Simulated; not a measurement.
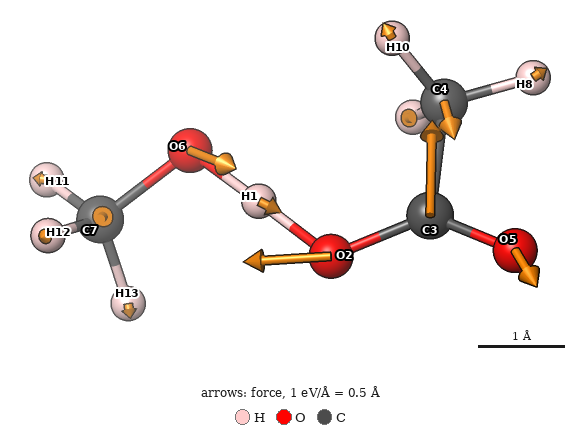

Starting geometry of C₃H₇O₃ (multiplicity 2) with the computed forces as orange arrows. The picture is a ball-and-stick view, seen at a tilt.

The reaction that was planned forms H1–O6 and breaks H1–O2 (atoms numbered from 1 in input order).

Method: UKS PBE0-D4/def2-SVP.

Input file:
```yaml
crystal:
  periodic: [false, false, false]
  atoms:
    - {symbol: H, position_ang: [0.209500, 0.079300, -0.506900]}
    - {symbol: O, position_ang: [1.209900, 0.672200, 0.021900]}
    - {symbol: C, position_ang: [1.387800, 0.436700, 1.245800]}
    - {symbol: C, position_ang: [0.375700, -0.581000, 1.864000]}
    - {symbol: O, position_ang: [2.221100, 0.875800, 2.003700]}
    - {symbol: O, position_ang: [-0.847800, -0.434300, -0.995400]}
    - {symbol: C, position_ang: [-1.183800, 0.202600, -2.148000]}
    - {symbol: H, position_ang: [0.547300, -0.656700, 2.932400]}
    - {symbol: H, position_ang: [-0.629000, -0.227400, 1.649000]}
    - {symbol: H, position_ang: [0.538800, -1.537700, 1.375500]}
    - {symbol: H, position_ang: [-2.157400, -0.158100, -2.497600]}
    - {symbol: H, position_ang: [-0.432100, 0.034500, -2.937100]}
    - {symbol: H, position_ang: [-1.239900, 1.294300, -2.007200]}
basis:
  gaussian: {orbitals: def2-SVP}
magnetization: {spin_polarized: true, initial_magnetization: 1}
hamiltonian: {xc: pbe0, dispersion: d4}
relax: {f_tol: 0.08, max_steps: 120, escape_saddle: false, constraints: [{distance: [0, 5]}, {distance: [0, 1]}]}
```

Launched with:
```bash
dft run in.yaml --threads 2 --pin off --events-out ev --progress --plain --max-ram 20480MiB --backend cpu
```

**What follows when this structure is relaxed?**

It isn't relaxed: the largest force vector, on C3, is 2.74 eV/Å. The final displacements have little in common with the starting forces (cosine between the two patterns 0.06). The energy falls by 5.26 kcal/mol in 7 geometry steps. Largest force component left free by the constraints: 1.9 eV/Å at the start, 0.045 eV/Å at the end. The largest move after the best rigid fit is that of H8, 0.41 Å. Largest moves by element: H 0.41 Å, O 0.39 Å, C 0.10 Å. Near-neighbour distances that change, for instance: C3–C4 1.563 → 1.502 Å, O2–C3 1.259 → 1.294 Å, C4–H10 1.087 → 1.102 Å, C7–H11 1.096 → 1.111 Å. Among the angles between lasting bonds that change: O2–C3–O5 129.7° → 118.6°, C4–C3–O5 115.8° → 122.2°, H1–O2–C3 115.2° → 110.0°. The run took roughly 80 core-seconds on a shared host.
